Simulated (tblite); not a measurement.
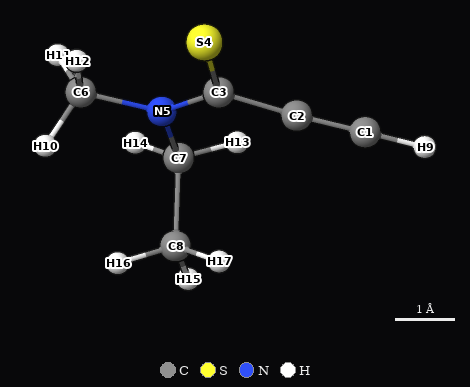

Figure 1. The input geometry (ball-and-stick view, seen at a tilt; atoms are numbered from 1 in the order of the input). Bond lengths as drawn: C–C 1.20 to 1.53 Å, C–H 1.05 to 1.09 Å, C–N 1.34 to 1.45 Å and C–S 1.66 Å.

# C₆H₉NS: nudged elastic band

The run: nudged elastic band of C₆H₉NS. Method and program: GFN2-xTB climbing-image nudged elastic band, gas phase (tblite 0.8.0).

The input
```
{"job": {"xc": "GFN2-xTB", "basis": "xTB", "kind": "neb"}, "charge": 0, "multiplicity": 1}
C      2.576907    -1.694902     0.229987
C      1.938364    -0.676254     0.191983
C      1.316461     0.592583     0.229260
S      2.209732     1.844810     0.845641
N      0.063379     0.705057    -0.236548
C     -0.648218     1.953978    -0.183687
C     -0.669368    -0.449432    -0.711167
C     -1.385084    -1.179820     0.424201
H      3.122152    -2.591211     0.253184
H     -1.545237     1.857979     0.431530
H     -0.940314     2.263132    -1.190018
H      0.002472     2.712238     0.249395
H      0.028771    -1.134166    -1.200772
H     -1.396483    -0.104241    -1.451151
H     -1.927501    -2.034654     0.030228
H     -2.091818    -0.520984     0.922863
H     -0.661214    -1.532081     1.155162
```

The first line tells a small driver script what to run in tblite; the rest is the geometry in Å.

Launch command:
```bash
OMP_NUM_THREADS=1 python <driver script> task.json out
```

The program's output
```
image   E - E0 / eV
  0       0.0000
  1       0.1299
  2       0.4712
  3       0.8893
  4       0.5030
  5       0.1054
  6       0.0045
```

Results in brief

- outcome: converged
- forward barrier: 0.889 eV
- hardware: 1 CPU thread, shared host
- wall time: 3.2 s
- peak memory: 0.2 GiB

Hardware: one thread of AMD EPYC 9R45. The machine was shared with other jobs.
